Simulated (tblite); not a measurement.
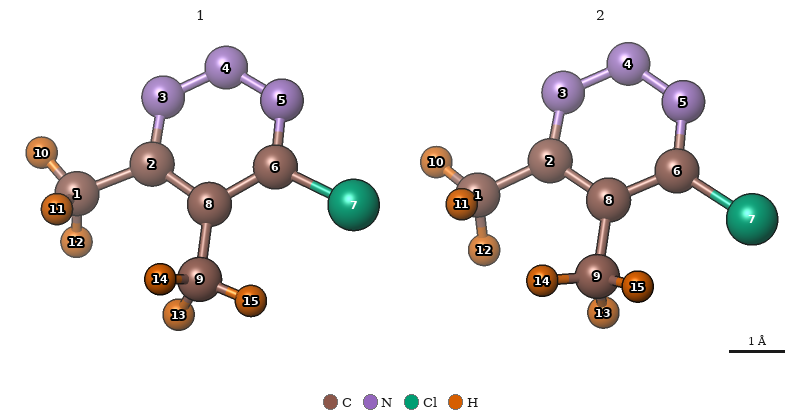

Two geometries of C5H6ClN3, drawn at one scale. One is the start of a relaxation, the other its converged end. The picture is a ball-and-stick view, seen at a tilt.

Method: tblite, GFN2-xTB geometry optimisation, gas phase. 

> Which geometry has the lower energy?

Structure 1 is the relaxed one. Over 81 geometry steps the energy falls by 46.9 kJ/mol. The largest move after the best rigid fit is that of H14, 0.56 Å. Largest moves by element: H 0.56 Å, Cl 0.28 Å, C 0.11 Å, N 0.09 Å. Near-neighbour distances that change, for instance: C6–Cl7 1.754 → 1.720 Å, C1–H10 1.118 → 1.086 Å, N5–C6 1.356 → 1.323 Å, N4–N5 1.319 → 1.288 Å. Bond angles that change, for instance: C2–C8–C6 121.0° → 113.2°, C1–C2–N3 124.1° → 117.1°, N5–C6–C8 116.2° → 122.4°. Groups turn about C8–C9 by about 30°.
